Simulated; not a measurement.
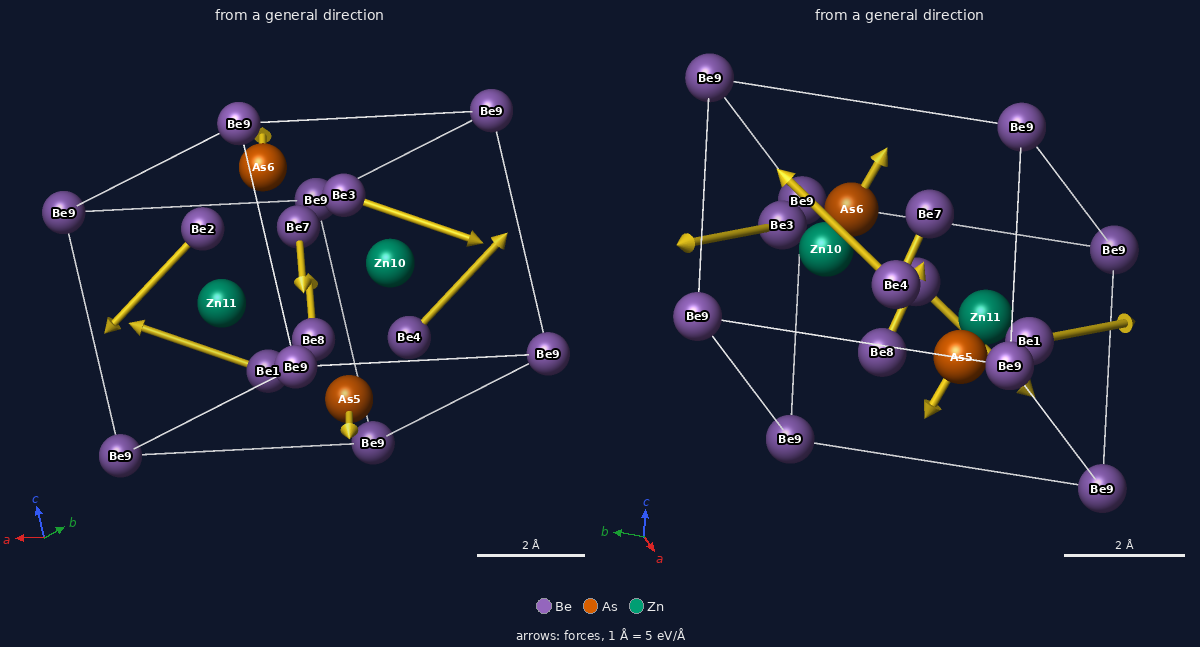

We look at a spheres-only model of the crystal from two general directions. The outline marks the simulation cell. The arrows are the computed forces on the atoms.

System: Be$_{7}$Zn$_{2}$As$_{2}$. Setup: DFT, PAW plane waves, PBE; plane waves up to 420 eV, the zone sampled with 5×5×6 points, Fermi-Dirac smearing of 0.062 eV, no spin polarisation.

### Would an optimiser stop at this geometry?

No. The atoms still feel forces of up to about 12 eV/Å, far above a usual threshold of 0.01 to 0.03 eV/Å.

### On which atom is the force largest?

Be1, Be2, Be3 and Be4, about 12 eV/Å.

Provenance: a generated cell, made by putting these elements into a known structure type (the compound may or may not exist in this form); not relaxed. It went into a calculation with the program.

The run behind this (11 atoms in its input) took 8.1 min (wall time) on one thread of Intel Xeon Platinum 8175M (Skylake/Cascade Lake). The host was shared, and the program was a development build.
